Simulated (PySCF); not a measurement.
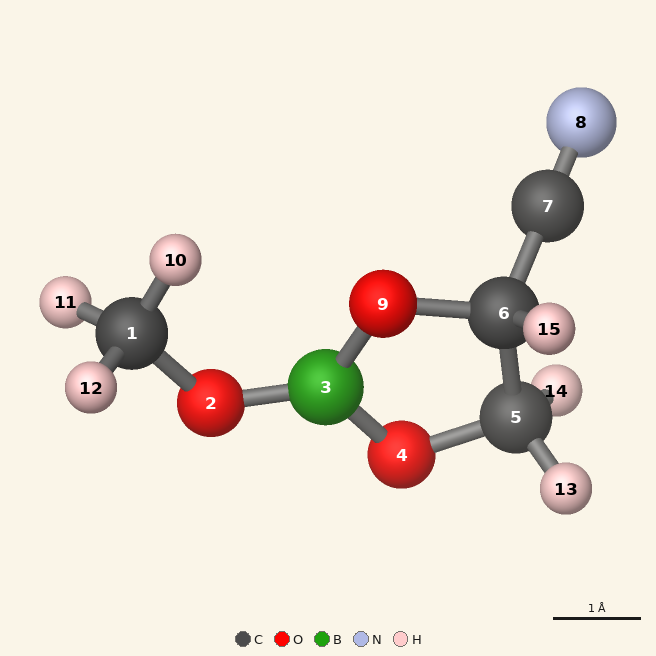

The computed structure is the end point of a GFN2-xTB optimisation. No frequency run is at hand to confirm it as a minimum.

Give the bond lengths.

```json
{"bond": "C1–O2", "length (Å)": "1.416", "order": "single"}
{"bond": "C1–H10", "length (Å)": "1.090", "order": "single"}
{"bond": "C1–H11", "length (Å)": "1.091", "order": "single"}
{"bond": "C1–H12", "length (Å)": "1.092", "order": "single"}
{"bond": "O2–B3", "length (Å)": "1.331", "order": "single"}
{"bond": "B3–O4", "length (Å)": "1.374", "order": "single"}
{"bond": "B3–O9", "length (Å)": "1.392", "order": "single"}
{"bond": "O4–C5", "length (Å)": "1.405", "order": "single"}
{"bond": "C5–C6", "length (Å)": "1.562", "order": "single"}
{"bond": "C5–H13", "length (Å)": "1.094", "order": "single"}
{"bond": "C5–H14", "length (Å)": "1.095", "order": "single"}
{"bond": "C6–C7", "length (Å)": "1.453", "order": "single"}
{"bond": "C6–O9", "length (Å)": "1.411", "order": "single"}
{"bond": "C6–H15", "length (Å)": "1.099", "order": "single"}
{"bond": "C7–N8", "length (Å)": "1.142", "order": "triple"}
```

The TDDFT wB97X-D/def2-SVPD run behind this (15 atoms in its input) took 1.9 min of wall time on one thread of Arm Neoverse N1, with a peak memory of 1 GiB. The host was shared with other jobs, which can slow a run.
